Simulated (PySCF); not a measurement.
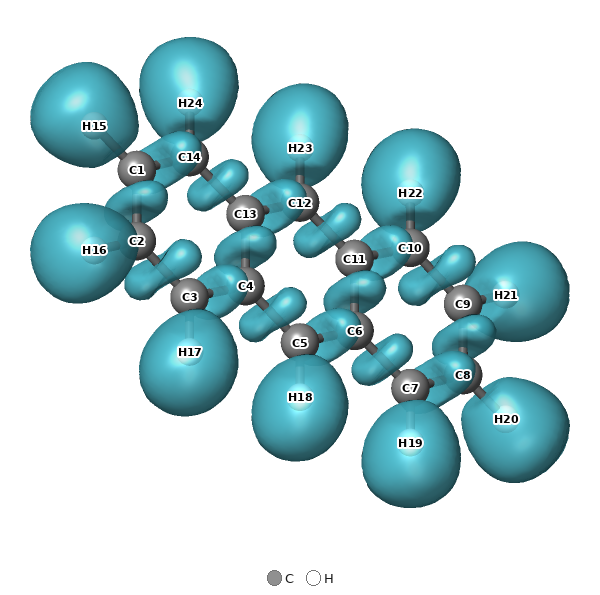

C$_{14}$H$_{10}$ (anthracene). Isosurface of the ELF at 0.8 (cyan), seen at an oblique angle. Core shells and regions of very low density are left out.

Geometry: PBE0-D3(BJ)/def2-SVP.

Theory: PySCF 2.14.0, PBE0/pcSseg-1, SCF density, gas phase, non-relativistic.

```json
{"atom": "C", "x (Å)": "3.7614", "y (Å)": "0.1629", "z (Å)": "-0.5523"}
{"atom": "C", "x (Å)": "3.6465", "y (Å)": "-1.0504", "z (Å)": "0.1835"}
{"atom": "C", "x (Å)": "2.4155", "y (Å)": "-1.5320", "z (Å)": "0.5376"}
{"atom": "C", "x (Å)": "1.2229", "y (Å)": "-0.8332", "z (Å)": "0.1798"}
{"atom": "C", "x (Å)": "-0.0486", "y (Å)": "-1.2996", "z (Å)": "0.5286"}
{"atom": "C", "x (Å)": "-1.2097", "y (Å)": "-0.6059", "z (Å)": "0.1726"}
{"atom": "C", "x (Å)": "-2.5127", "y (Å)": "-1.0730", "z (Å)": "0.5222"}
{"atom": "C", "x (Å)": "-3.6315", "y (Å)": "-0.3725", "z (Å)": "0.1606"}
{"atom": "C", "x (Å)": "-3.5158", "y (Å)": "0.8410", "z (Å)": "-0.5748"}
{"atom": "C", "x (Å)": "-2.2848", "y (Å)": "1.3221", "z (Å)": "-0.9296"}
{"atom": "C", "x (Å)": "-1.0929", "y (Å)": "0.6222", "z (Å)": "-0.5722"}
{"atom": "C", "x (Å)": "0.1784", "y (Å)": "1.0893", "z (Å)": "-0.9212"}
{"atom": "C", "x (Å)": "1.3393", "y (Å)": "0.3947", "z (Å)": "-0.5651"}
{"atom": "C", "x (Å)": "2.6420", "y (Å)": "0.8616", "z (Å)": "-0.9154"}
{"atom": "H", "x (Å)": "4.7520", "y (Å)": "0.5337", "z (Å)": "-0.8263"}
{"atom": "H", "x (Å)": "4.5503", "y (Å)": "-1.5955", "z (Å)": "0.4655"}
{"atom": "H", "x (Å)": "2.3246", "y (Å)": "-2.4630", "z (Å)": "1.1034"}
{"atom": "H", "x (Å)": "-0.1373", "y (Å)": "-2.2314", "z (Å)": "1.0944"}
{"atom": "H", "x (Å)": "-2.5988", "y (Å)": "-2.0050", "z (Å)": "1.0868"}
{"atom": "H", "x (Å)": "-4.6221", "y (Å)": "-0.7428", "z (Å)": "0.4345"}
{"atom": "H", "x (Å)": "-4.4194", "y (Å)": "1.3872", "z (Å)": "-0.8555"}
{"atom": "H", "x (Å)": "-2.1936", "y (Å)": "2.2532", "z (Å)": "-1.4951"}
{"atom": "H", "x (Å)": "0.2674", "y (Å)": "2.0213", "z (Å)": "-1.4865"}
{"atom": "H", "x (Å)": "2.7275", "y (Å)": "1.7934", "z (Å)": "-1.4806"}
```

Question: What do the ELF domains correspond to?

Answer: At this value the surface marks out 16 regions between bonded C–C atoms (shared pairs) and ten regions around hydrogen nuclei.

Values along some short contacts:
C–C (1.37 Å): the ELF peaks at about 0.95 between the atoms (a covalent bond). C–H (1.09 Å): the ELF climbs to about 1 towards the hydrogen, as it does in any bond to H; an ordinary covalent bond to hydrogen.

The PBE0/pcSseg-1 NMR shielding run behind this (24 atoms in its input) took 79 s (wall time) on 2 threads of Intel Xeon Platinum 8488C, with a peak memory of 2.1 GiB. The host was shared with other jobs, which can slow a run.
